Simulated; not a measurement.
## Geometry relaxation of Si$_{2}$H$_{5}$OF$_{3}$

System: Si$_{2}$H$_{5}$OF$_{3}$.
Method: RKS B3LYP/def2-SVP.

The input holds or restrains some coordinates. It belongs to a series of runs on one base structure; here: pulled along the bonds that form and break, towards end A. Figures and captions count atoms from 1; the log counts them from 0 in places.

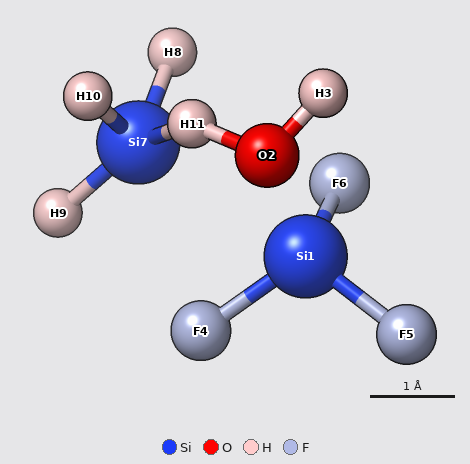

*The structure as given in the input (ball-and-stick view, seen at a tilt; atoms are numbered from 1 in the order of the input).*

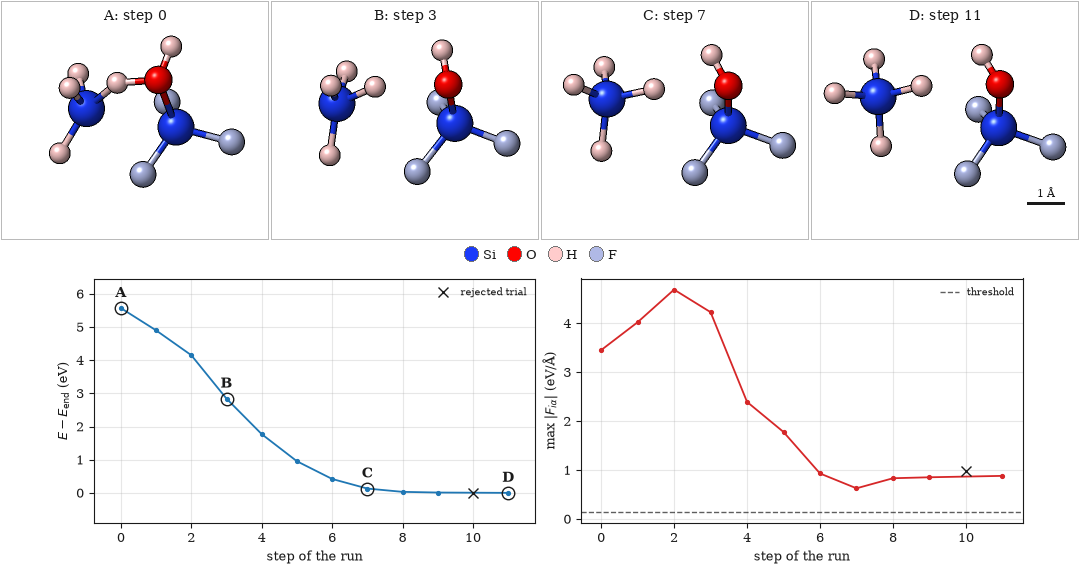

*Frames of the restrained relaxation (ball-and-stick view, seen at a tilt) above the curves, on which the letters mark them (the first geometry is step 0 here and step 1 in the log).*

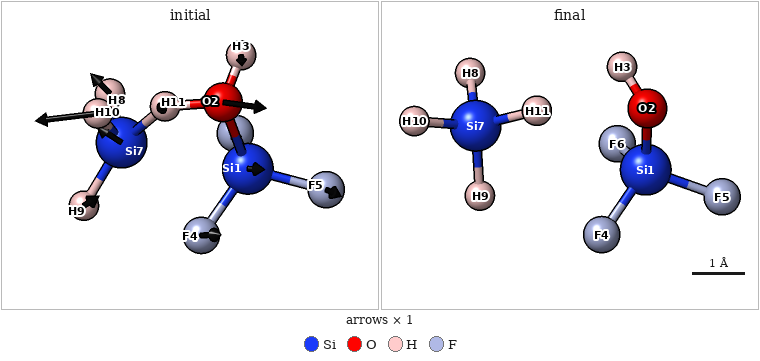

*Before (left) and after (right) the restrained relaxation, at one scale (ball-and-stick view, seen at a tilt). The black arrows give the displacements, at true length.*

After 11 geometry steps the energy has fallen by 5.569 eV. The largest force component goes from 3.5 to 0.88 eV/Å. The line search rejected the trial step at point 10 (counted from 0) and went back. H10 moves most after the best rigid fit: 1.27 Å. By element the largest moves are H 1.27 Å, O 0.89 Å, F 0.65 Å, Si 0.62 Å. Among the contacts that change: O2–H11 1.227 → 2.223 Å, Si1–O2 2.030 → 1.650 Å, Si7–H11 1.613 → 1.471 Å, O2–H3 1.010 → 0.963 Å. Among the angles that change: H10–Si7–H11 50.7° → 108.0°, H9–Si7–H11 140.6° → 110.7°, Si1–O2–H3 109.5° → 119.5°. (Atoms are counted from 1 in the order of the input.)

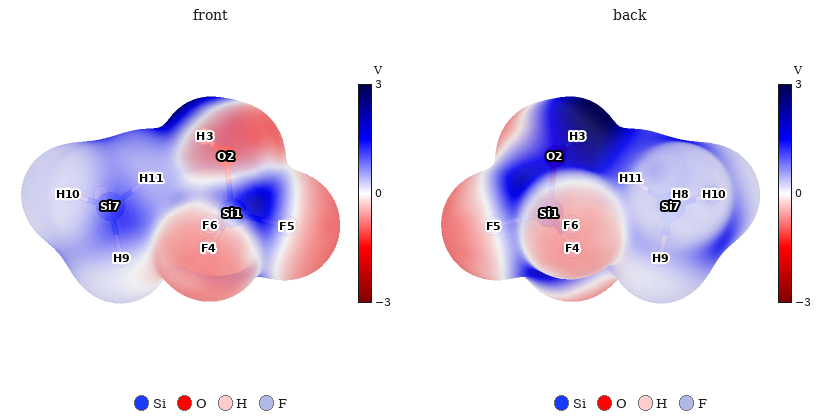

*The electrostatic potential painted on the density surface at 0.002 e/bohr³, seen face on and from behind; red is negative and blue positive.*

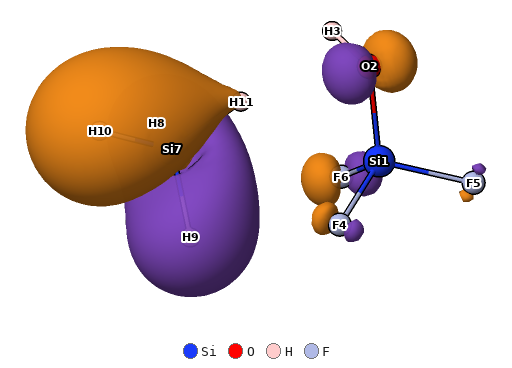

*The HOMO−1 at ±0.08 Å⁻³ᐟ² (orange and purple are the two phases), seen face on.*

By Hirshfeld shares it lies mainly on Si7 (40 %), H10 (30 %) and H9 (15 %). Its energy is −9.71 eV.

The input and output of the run follow.

## The input
```yaml
crystal:
  periodic: [false, false, false]
  atoms:
    - { symbol: Si, position_ang: [0.0, 0.0, 0.0] }
    - { symbol: O, position_ang: [0.0, 0.0, 2.03] }
    - { symbol: H, position_ang: [-0.9095, -0.2814, 2.3671] }
    - { symbol: F, position_ang: [1.4994, 0.0, -0.5295] }
    - { symbol: F, position_ang: [-0.7489, 1.2974, -0.5295] }
    - { symbol: F, position_ang: [-0.7489, -1.2974, -0.5295] }
    - { symbol: Si, position_ang: [1.3153, -1.9973, 0.7946] }
    - { symbol: H, position_ang: [0.4966, -3.1999, 0.6724] }
    - { symbol: H, position_ang: [2.5185, -2.1437, -0.0193] }
    - { symbol: H, position_ang: [1.6939, -1.807, 2.1918] }
    - { symbol: H, position_ang: [0.6714, -1.0196, 1.9036] }
basis:
  gaussian: { orbitals: def2-SVP }
hamiltonian:
  xc: b3lyp
relax:
  f_tol: 0.15
  max_steps: 25
  restrain:
    - { distance: [0, 6], at: 3.42, k: 30.0 }
    - { distance: [10, 1], at: 2.21, k: 30.0 }
    - { distance: [0, 1], at: 1.68, k: 30.0 }
    - { distance: [10, 6], at: 1.46, k: 30.0 }
output:
  orbitals: {}
```

Run as:
```bash
dft run input.yaml --threads 4 --pin off --max-ram 5120MiB --backend cpu --events-out ev --progress --plain --runs-dir out
```

## Output
```
The last accepted step is kept in [file] (removed where the run ends without a failure and the disk answers)
Engine: dft, aarch64-unknown-linux-gnu
Functional definition: B3LYP
  parameter a0 = 0.2
  parameter ax = 0.72
  parameter ac = 0.81
  exchange = (1 - a0 - ax)*slater_x + ax*b88_x + a0*exact_x
  correlation = (1 - ac)*vwn_rpa_c + ac*lyp_c
1166 factors; integrals over basis functions are off by at most 5.0e-4 eV
mean field evaluation 1: about -26015.6766 eV, gradient 6.4e1 eV
mean field evaluation 2: about -26004.4166 eV, gradient 1.0e2 eV
mean field evaluation 4: about -26022.4218 eV, gradient 4.2e0 eV
mean field evaluation 8: about -26022.4512 eV, gradient 1.1e-1 eV
mean field evaluation 16: about -26022.4512 eV, gradient 5.2e-5 eV
mean field -26022.45119881 eV, -956.3074429053 hartree, gradient 5.2e-5 eV, S^2 0.000000; 0 other end points of the search recorded, 0 dependent functions left out
the calculation of the forces begins
reference -26022.45145356 eV, -956.3074522674 hartree; 34, 34 occupied and 83, 83 virtual orbitals, 1166 factors
relax step   1: F+E_penalty+E_count = -26022.45119881 eV  Δ(F+E_penalty+E_count) = +0.000e0 eV  max|allowed force component| = 3.450e0 eV/Å  E_restraint = 28.82014430 eV  max|allowed force component, restraints' pulls added| = 2.553e1 eV/Å  Δτ_max = 0.0000 Å  (27 SCF iters, accepted)
  distance Si 0 - Si 6 = 2.5200 Å
  distance H 10 - O 1 = 1.2273 Å
  distance Si 0 - O 1 = 2.0300 Å
  distance H 10 - Si 6 = 1.6126 Å
these checks for a lower state are left out or cut short: starts, cluster_reference, orbital_swaps, neighbouring_geometries, increment
1166 factors; integrals over basis functions are off by at most 4.4e-4 eV
mean field -26023.12201400 eV, -956.3320949089 hartree, gradient 5.3e-5 eV, S^2 0.000000; 0 other end points of the search recorded, 0 dependent functions left out
[... from here on the field's lines of each further geometry are left out, up to the last ...]
relax step   2: F+E_penalty+E_count = -26023.12201400 eV  Δ(F+E_penalty+E_count) = -6.708e-1 eV  max|allowed force component| = 4.021e0 eV/Å  E_restraint = 13.85787393 eV  max|allowed force component, restraints' pulls added| = 1.820e1 eV/Å  Δτ_max = 0.1992 Å  (31 SCF iters, accepted)
relax step   3: F+E_penalty+E_count = -26023.87113965 eV  Δ(F+E_penalty+E_count) = -7.491e-1 eV  max|allowed force component| = 4.688e0 eV/Å  E_restraint = 4.12497793 eV  max|allowed force component, restraints' pulls added| = 9.156e0 eV/Å  Δτ_max = 0.1949 Å  (30 SCF iters, accepted)
relax step   4: F+E_penalty+E_count = -26025.18046356 eV  Δ(F+E_penalty+E_count) = -1.309e0 eV  max|allowed force component| = 4.227e0 eV/Å  E_restraint = 0.31191820 eV  max|allowed force component, restraints' pulls added| = 2.752e0 eV/Å  Δτ_max = 0.1944 Å  (30 SCF iters, accepted)
relax step   5: F+E_penalty+E_count = -26026.25001444 eV  Δ(F+E_penalty+E_count) = -1.070e0 eV  max|allowed force component| = 2.393e0 eV/Å  E_restraint = 0.05385442 eV  max|allowed force component, restraints' pulls added| = 1.769e0 eV/Å  Δτ_max = 0.1950 Å  (28 SCF iters, accepted)
relax step   6: F+E_penalty+E_count = -26027.06688053 eV  Δ(F+E_penalty+E_count) = -8.169e-1 eV  max|allowed force component| = 1.778e0 eV/Å  E_restraint = 0.01656496 eV  max|allowed force component, restraints' pulls added| = 1.434e0 eV/Å  Δτ_max = 0.1954 Å  (27 SCF iters, accepted)
relax step   7: F+E_penalty+E_count = -26027.60094942 eV  Δ(F+E_penalty+E_count) = -5.341e-1 eV  max|allowed force component| = 9.296e-1 eV/Å  E_restraint = 0.01163285 eV  max|allowed force component, restraints' pulls added| = 9.296e-1 eV/Å  Δτ_max = 0.1958 Å  (28 SCF iters, accepted)
relax step   8: F+E_penalty+E_count = -26027.89015654 eV  Δ(F+E_penalty+E_count) = -2.892e-1 eV  max|allowed force component| = 6.264e-1 eV/Å  E_restraint = 0.01084760 eV  max|allowed force component, restraints' pulls added| = 4.169e-1 eV/Å  Δτ_max = 0.2000 Å  (27 SCF iters, accepted)
relax step   9: F+E_penalty+E_count = -26027.98943841 eV  Δ(F+E_penalty+E_count) = -9.928e-2 eV  max|allowed force component| = 8.323e-1 eV/Å  E_restraint = 0.01876309 eV  max|allowed force component, restraints' pulls added| = 1.754e-1 eV/Å  Δτ_max = 0.1999 Å  (25 SCF iters, accepted)
relax step  10: F+E_penalty+E_count = -26028.01013906 eV  Δ(F+E_penalty+E_count) = -2.070e-2 eV  max|allowed force component| = 8.520e-1 eV/Å  E_restraint = 0.02030620 eV  max|allowed force component, restraints' pulls added| = 1.020e-1 eV/Å  Δτ_max = 0.1044 Å  (23 SCF iters, accepted)
relax step  11: F+E_penalty+E_count = -26028.02764415 eV  Δ(F+E_penalty+E_count) = -1.751e-2 eV  max|allowed force component| = 9.737e-1 eV/Å  E_restraint = 0.04414666 eV  max|allowed force component, restraints' pulls added| = 4.980e-1 eV/Å  Δτ_max = 0.1947 Å  (27 SCF iters, rejected (line search))
the calculation of the forces begins
reference -26028.02048167 eV, -956.5121102754 hartree; 34, 34 occupied and 83, 83 virtual orbitals, 1166 factors
relax step  12: F+E_penalty+E_count = -26028.02022802 eV  Δ(F+E_penalty+E_count) = -1.009e-2 eV  max|allowed force component| = 8.808e-1 eV/Å  E_restraint = 0.02091248 eV  max|allowed force component, restraints' pulls added| = 8.950e-2 eV/Å  Δτ_max = 0.0946 Å  (24 SCF iters, accepted)
  distance Si 0 - Si 6 = 3.4352 Å
  distance H 10 - O 1 = 2.2228 Å
  distance Si 0 - O 1 = 1.6505 Å
  distance H 10 - Si 6 = 1.4714 Å
1166 factors; integrals over basis functions are off by at most 6.0e-4 eV
mean field evaluation 96: about -26028.0202 eV, gradient 7.3e-2 eV
mean field -26028.02022802 eV, -956.5121009539 hartree, gradient 6.6e-5 eV, S^2 0.000000; 1 other end points of the search recorded, 0 dependent functions left out
the calculation of the forces begins
reference -26028.02048167 eV, -956.5121102754 hartree; 34, 34 occupied and 83, 83 virtual orbitals, 1166 factors
Total energy: -26028.02048167 eV, -956.5121102754 hartree
Atom 0 at    -0.169762     0.346690     0.024265 Å, force    -0.441696     0.458634     0.690510 eV/Å
Atom 1 at    -0.597837     0.530795     1.607617 Å, force    -0.059957     0.273342    -0.880769 eV/Å
Atom 2 at    -0.831189    -0.244429     2.129541 Å, force     0.014547     0.003392    -0.041148 eV/Å
Atom 3 at     1.393554     0.578496    -0.221082 Å, force    -0.034201    -0.000676     0.028158 eV/Å
Atom 4 at    -0.926541     1.457753    -0.838649 Å, force     0.004427    -0.016668    -0.002781 eV/Å
Atom 5 at    -0.574435    -1.090199    -0.568719 Å, force    -0.003583     0.024502     0.013714 eV/Å
Atom 6 at     1.499138    -2.403018     1.230263 Å, force     0.430924    -0.691589     0.072264 eV/Å
Atom 7 at     0.559217    -3.555035     1.111981 Å, force     0.032136     0.024296    -0.007239 eV/Å
Atom 8 at     2.134932    -2.108944    -0.080466 Å, force    -0.030231    -0.009871     0.034355 eV/Å
Atom 9 at     2.553854    -2.725306     2.240335 Å, force    -0.058199     0.017272    -0.058929 eV/Å
Atom 10 at     0.746870    -1.235703     1.716614 Å, force     0.145833    -0.082633     0.151864 eV/Å
Dipole moment:    -0.086270    -0.285532     0.318601 e Å
```

## Trajectory as extended XYZ (Å, eV, eV/Å), 10 of the 12 frames kept, from step=1 to step=12
```
11
Properties=species:S:1:pos:R:3:forces:R:3 step=1 energy=-26022.45120
Si    0.0000    0.0000    0.0000    1.3856  -2.3970   3.4503
O     0.0000    0.0000    2.0300   -2.5773   1.0432  -0.2459
H    -0.9095   -0.2814    2.3671    1.0946   0.6238  -0.2265
F     1.4994    0.0000   -0.5295    1.4069   2.8720  -2.1686
F    -0.7489    1.2974   -0.5295   -0.1536   0.1933   0.2843
F    -0.7489   -1.2974   -0.5295   -2.6549   0.0580  -1.8377
Si    1.3153   -1.9973    0.7946    0.8724  -2.5878  -1.0723
H     0.4966   -3.1999    0.6724   -0.0840  -0.8112   0.3534
H     2.5185   -2.1437   -0.0193    0.5502  -0.1090  -0.0062
H     1.6939   -1.8070    2.1918    0.9926  -0.8594   1.4326
H     0.6714   -1.0196    1.9036   -0.8325   1.9742   0.0366
11
Properties=species:S:1:pos:R:3:forces:R:3 step=2 energy=-26023.12201
Si   -0.0517    0.0758    0.0279    1.6509  -3.3544   4.0207
O    -0.0963    0.1305    1.9619   -1.7791   1.1748  -2.0140
H    -0.9158   -0.2709    2.3679    0.6508   0.7191  -0.7674
F     1.4773    0.0380   -0.5335   -0.5667   1.6637  -0.3510
F    -0.7714    1.3326   -0.5393   -0.7378   1.3145  -0.4288
F    -0.7707   -1.2645   -0.5349   -0.9632   0.9849  -0.5078
Si    1.4148   -2.1559    0.8626   -0.1359  -0.8202   0.0171
H     0.4901   -3.2263    0.6775   -0.4158  -1.2323   0.2498
H     2.5386   -2.1506   -0.0250    0.7845   0.1808  -0.3668
H     1.7130   -1.8212    2.2236    1.7441  -1.4030   2.2238
H     0.7600   -1.1364    1.8630   -0.2318   0.7721  -2.0758
11
Properties=species:S:1:pos:R:3:forces:R:3 step=3 energy=-26023.87114
Si   -0.1125    0.1555    0.0796    2.4896  -4.6883   3.4202
O    -0.1964    0.2717    1.8722   -1.6669   0.3273  -2.0702
H    -0.9118   -0.2612    2.3501    1.1979   0.9871  -1.2907
F     1.4458    0.0515   -0.5153   -1.7527   1.2261   0.6666
F    -0.7906    1.3655   -0.5548   -1.3655   2.5044  -1.2432
F    -0.7689   -1.2395   -0.5249   -0.2080   1.6598   0.3359
Si    1.4933   -2.2852    0.9249    0.2448  -0.6794   0.1588
H     0.4812   -3.2449    0.6796   -0.6320  -1.2570   0.1403
H     2.5481   -2.1437   -0.0327    0.5580   0.3882  -0.4849
H     1.7445   -1.8471    2.2597    2.2500  -1.7628   2.5115
H     0.8553   -1.2715    1.8132   -1.1153   1.2946  -2.1443
11
Properties=species:S:1:pos:R:3:forces:R:3 step=5 energy=-26026.25001
Si   -0.1870    0.2346    0.1207    1.6357  -2.3930   0.3450
O    -0.3687    0.4565    1.7514   -0.6501  -0.0468  -0.5670
H    -0.8586   -0.2141    2.2731    0.5027   0.4639  -0.5219
F     1.3602    0.1267   -0.4430   -1.2093   0.8157   0.6404
F    -0.8397    1.4469   -0.6209   -0.5950   1.0623  -0.6522
F    -0.7941   -1.1632   -0.4850   -0.2238   1.0779   0.5014
Si    1.6226   -2.4732    1.0447   -0.4987   0.9841   0.7031
H     0.4804   -3.3319    0.7060    0.2312  -0.7743   0.1686
H     2.5513   -2.1172   -0.0454    0.0752  -0.1102   0.0860
H     1.9645   -2.0774    2.4319    1.4365  -1.7695   0.6827
H     0.8569   -1.3366    1.6180   -0.7044   0.6898  -1.3862
11
Properties=species:S:1:pos:R:3:forces:R:3 step=6 energy=-26027.06688
Si   -0.1948    0.2408    0.1098    0.3849  -0.5295   0.7217
O    -0.4247    0.4995    1.7379    0.3249   0.9919  -1.7777
H    -0.8337   -0.1863    2.2446   -0.3392  -0.8128   0.5366
F     1.3319    0.1802   -0.4192   -0.3332   0.5471   0.2865
F    -0.8591    1.4705   -0.6444   -0.1920   0.3025  -0.2397
F    -0.8215   -1.1286   -0.4731   -0.3165   0.3784   0.2045
Si    1.6179   -2.4620    1.0830   -0.5433   0.9540   0.6879
H     0.5187   -3.3968    0.7292    0.4435  -0.5638   0.2129
H     2.5561   -2.1387   -0.0227    0.0363  -0.2080   0.1923
H     2.0789   -2.2255    2.4880    0.8971  -1.4342   0.0379
H     0.8181   -1.3021    1.5186   -0.3624   0.3745  -0.8629
11
Properties=species:S:1:pos:R:3:forces:R:3 step=7 energy=-26027.60095
Si   -0.2080    0.2659    0.0917   -0.2668   0.3297   0.5983
O    -0.4625    0.5549    1.7028   -0.5333  -0.8426  -0.1891
H    -0.8228   -0.1924    2.2440    0.5467   0.9296  -0.6942
F     1.3125    0.2375   -0.4100    0.1157   0.3376   0.0862
F    -0.8791    1.4968   -0.6741   -0.0528   0.0328  -0.1467
F    -0.8519   -1.0951   -0.4637   -0.2750   0.0550   0.0458
Si    1.5979   -2.4319    1.1249   -0.1565   0.2696   0.4903
H     0.5787   -3.4682    0.7624    0.4432  -0.2219   0.2499
H     2.5585   -2.1692    0.0128   -0.0487  -0.1372   0.2347
H     2.1838   -2.3891    2.5120    0.3575  -0.8920  -0.3264
H     0.7805   -1.2580    1.4491   -0.1300   0.1393  -0.3487
11
Properties=species:S:1:pos:R:3:forces:R:3 step=8 energy=-26027.89016
Si   -0.2023    0.3113    0.0661   -0.3097   0.4268   0.6264
O    -0.4996    0.5875    1.6711   -0.1847  -0.2711  -0.6170
H    -0.7745   -0.1704    2.2181    0.2017   0.4169  -0.3011
F     1.3430    0.3764   -0.3595   -0.1161   0.1548   0.1221
F    -0.9280    1.4863   -0.7393    0.0255  -0.0429  -0.0710
F    -0.7730   -1.0922   -0.4693   -0.1318   0.1106  -0.0447
Si    1.5486   -2.4191    1.1617    0.1807  -0.3105   0.2972
H     0.6388   -3.5619    0.8570    0.1867  -0.0782   0.1258
H     2.4491   -2.1493    0.0071   -0.0466  -0.0046   0.1110
H     2.2960   -2.5435    2.4519    0.1412  -0.3730  -0.2007
H     0.6897   -1.2741    1.4867    0.0531  -0.0288  -0.0479
11
Properties=species:S:1:pos:R:3:forces:R:3 step=10 energy=-26028.01014
Si   -0.1833    0.3364    0.0353   -0.3944   0.5798   0.6820
O    -0.5765    0.5587    1.6223   -0.0719   0.2337  -0.8520
H    -0.8094   -0.2015    2.1658    0.0176  -0.0039  -0.0318
F     1.3796    0.5251   -0.2476   -0.0128   0.0104   0.0267
F    -0.9239    1.4630   -0.8221   -0.0058  -0.0210  -0.0107
F    -0.6380   -1.0897   -0.5399   -0.0336  -0.0504  -0.0291
Si    1.5097   -2.4094    1.2156    0.3868  -0.6231   0.0652
H     0.6052   -3.5770    1.0323   -0.0116  -0.0135   0.0342
H     2.2160   -2.1152   -0.0545    0.0214   0.0136  -0.0151
H     2.4915   -2.6908    2.3022    0.0156  -0.0355  -0.0361
H     0.7169   -1.2485    1.6423    0.0889  -0.0901   0.1666
11
Properties=species:S:1:pos:R:3:forces:R:3 step=11 energy=-26028.02764 accepted=F
Si   -0.1589    0.3532    0.0172   -0.4198   0.3124   0.7118
O    -0.6349    0.5034    1.5926    0.0113   0.3150  -0.9737
H    -0.8781   -0.2809    2.0955    0.0204  -0.0289  -0.0454
F     1.4063    0.6278   -0.1842   -0.1569  -0.0061   0.0456
F    -0.9273    1.4441   -0.8613    0.0240  -0.0252   0.0150
F    -0.5039   -1.0977   -0.5890   -0.0031   0.1412   0.0603
Si    1.4950   -2.3965    1.2444    0.4805  -0.6437   0.0833
H     0.5017   -3.5164    1.1756    0.1110   0.1179   0.0204
H     2.0504   -2.1172   -0.1148   -0.0640  -0.0271   0.1948
H     2.6171   -2.7722    2.1776   -0.2257   0.0623  -0.1667
H     0.8205   -1.1965    1.7980    0.2223  -0.2179   0.0547
11
Properties=species:S:1:pos:R:3:forces:R:3 step=12 energy=-26028.02023
Si   -0.1698    0.3467    0.0243   -0.4417   0.4586   0.6905
O    -0.5978    0.5308    1.6076   -0.0600   0.2733  -0.8808
H    -0.8312   -0.2444    2.1295    0.0145   0.0034  -0.0411
F     1.3936    0.5785   -0.2211   -0.0342  -0.0007   0.0282
F    -0.9265    1.4578   -0.8386    0.0044  -0.0167  -0.0028
F    -0.5744   -1.0902   -0.5687   -0.0036   0.0245   0.0137
Si    1.4991   -2.4030    1.2303    0.4309  -0.6916   0.0723
H     0.5592   -3.5550    1.1120    0.0321   0.0243  -0.0072
H     2.1349   -2.1089   -0.0805   -0.0302  -0.0099   0.0344
H     2.5539   -2.7253    2.2403   -0.0582   0.0173  -0.0589
H     0.7469   -1.2357    1.7166    0.1458  -0.0826   0.1519
```

## Key numbers

- outcome: converged under the restraints of the input
- total energy: −26028.0205 eV
- mean-field energy: −26028.0205 eV
- largest force (length of the vector) at the end, held atoms and coordinates included: 0.939 eV/Å
- hardware: 4 threads of Arm Neoverse V1, 24 GiB of memory available, shared host
- wall time: 24 s (CPU time 90 s)
- peak memory: 0.29 GiB
